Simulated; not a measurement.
System: SiGe₃Ru₂, space group P6_3/mmc, 12 atoms in the cell.

```cif
data_structure
_symmetry_space_group_name_H-M 'P 1'
_symmetry_Int_Tables_number 1
_cell_length_a 6.0596
_cell_length_b 6.0596
_cell_length_c 6.9811
_cell_angle_alpha 90.000
_cell_angle_beta 90.000
_cell_angle_gamma 120.000
_cell_volume 222.00
loop_
_atom_site_label
_atom_site_type_symbol
_atom_site_fract_x
_atom_site_fract_y
_atom_site_fract_z
_atom_site_occupancy
Si1 Si 0.00000 0.00000 0.25000 1
Si2 Si 0.00000 0.00000 0.75000 1
Ge1 Ge 0.48027 0.51973 0.25000 1
Ge2 Ge 0.48027 0.96054 0.25000 1
Ge3 Ge 0.03946 0.51973 0.25000 1
Ge4 Ge 0.51973 0.48027 0.75000 1
Ge5 Ge 0.51973 0.03946 0.75000 1
Ge6 Ge 0.96054 0.48027 0.75000 1
Ru1 Ru 0.33333 0.66667 0.54009 1
Ru2 Ru 0.33333 0.66667 0.95991 1
Ru3 Ru 0.66667 0.33333 0.45991 1
Ru4 Ru 0.66667 0.33333 0.04009 1
```

Method: DFT PBE, scalar-relativistic, plane waves, PAW, no spin polarisation, 6×6×6 k mesh, 420 eV cutoff.

What will the band structure look like? The path is Γ–M–K–Γ–A–L–H–A|L–M|H–K.

A metal: 4 bands cross the Fermi level along this path. Bands cross the Fermi level on Γ–M, M–K, K–Γ, Γ–A, A–L, H–A, L–M and H–K, and not on L–H. At M the nearest levels lie 0.49 eV below and 0.09 eV above the Fermi level.

The structure is an invented one, so it need not be a known or stable phase.

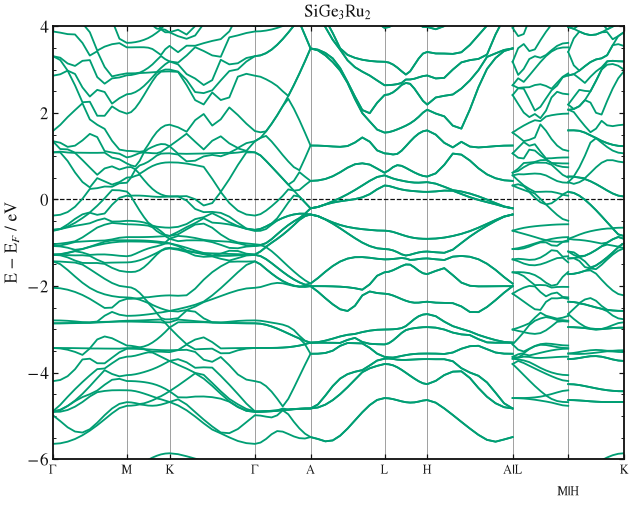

Band structure. Energies are counted from the Fermi level.

The PBE single point behind this (12 atoms in its input) needed 3.6 min of wall time on one thread of Arm Neoverse V1, with a peak memory of 1.4 GiB. Command: `dft run input.yaml --threads 1 --pin off --max-ram 2560MiB --backend cpu --events-out ev --progress --plain --runs-dir out`. The host was shared, and the program was a development build.
